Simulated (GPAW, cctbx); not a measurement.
# How the k-point mesh changes the density of MgS

MgS in the cubic space group Fm3̄m; a = 5.227 Å. Three structure factors of the conventional cell, by PBE in GPAW, with meshes from 3 × 3 × 3 to 6 × 6 × 6 at a cutoff of 450 eV. The geometry is the one relaxed with PBE.

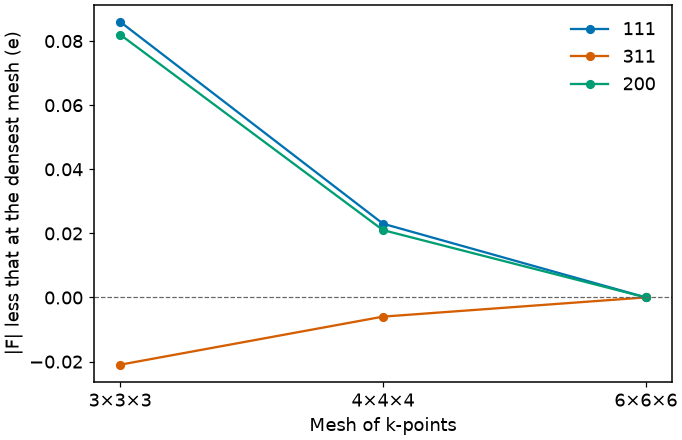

At 3 × 3 × 3 the worst of the three is off by 0.086 e from the last run. From 4 × 4 × 4 on, all three stay within 0.05 e of it. Bonding changes these structure factors by 1.10, 0.40 and 0.33 e.

Unless a measurement is named, the values are calculated.

Measured cost of the runs behind these results (MgS), on shared hosts:

| program | run | level | atoms | k-mesh | cutoff | hardware | runs | wall time |
| --- | --- | --- | --- | --- | --- | --- | --- | --- |
| GPAW | SCF and density | PBE | 2 | 6×6×6 | 450 eV | 4 MPI ranks of Intel Xeon Platinum 8488C (Sapphire Rapids) | 1 | 4.7 s |
| cctbx | structure factors | – | – | – | – | 1 thread of Intel Xeon Platinum 8488C (Sapphire Rapids) | 3 | 0.21 to 0.23 s each |
| GPAW | SCF and density | PBE | 2 | 4×4×4 | 450 eV | 4 MPI ranks of Intel Xeon Platinum 8488C (Sapphire Rapids) | 1 | 4.6 s |
| GPAW | SCF and density | PBE | 2 | 3×3×3 | 450 eV | 4 MPI ranks of Intel Xeon Platinum 8488C (Sapphire Rapids) | 1 | 4.5 s |

Each time is that of one step. Some steps read the files of earlier runs, which need not all be listed here.
